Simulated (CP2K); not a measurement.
# The C K edge of 1,4-cyclohexadiene in the gas phase

1,4-cyclohexadiene (C₆H₈) as a free molecule: its C 1s excitations, computed by linear-response time-dependent DFT in CP2K (PBE with 45 % exact exchange, aug-cc-pVDZ basis) at a relaxed geometry; the core level is corrected by the GW2X method. Each line is drawn as a Gaussian of 0.6 eV full width. Dashed lines mark the ionisation thresholds.

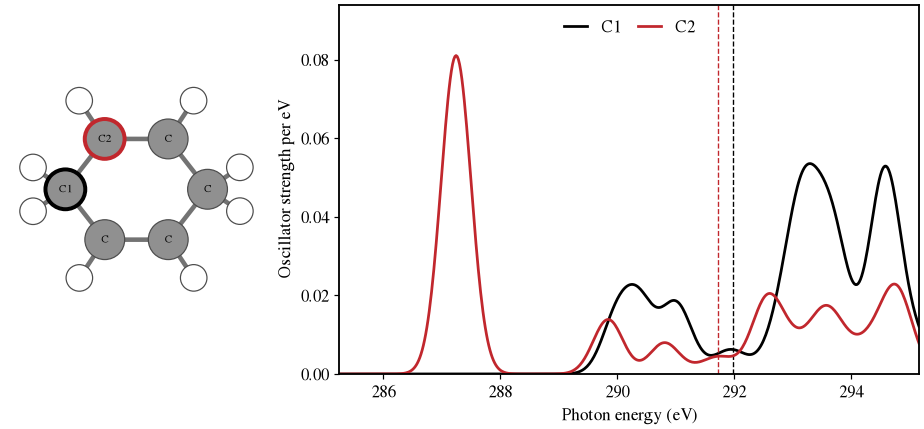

The first maxima lie at 287.2 eV for C2 (bonded to two C and H) and 290.3 eV for C1 (bonded to two C and two H). Their ionisation energies agree to within 0.3 eV. C1 and C2 stand for several atoms each with the same bonds; the curves are for one atom. Against measured spectra such C 1s lines come out up to 2.5 eV too high, by how much varies from molecule to molecule. Vibrations aren't included. Past the threshold the finite basis replaces the continuum by separate lines, which shouldn't be read one by one.

The run (CP2K, core-level spectrum, PBEh(45%), all-electron, C6H8, 14 atoms, basis aug-cc-pVDZ) took 27 s on 2 threads of Arm Neoverse V2, shared host.
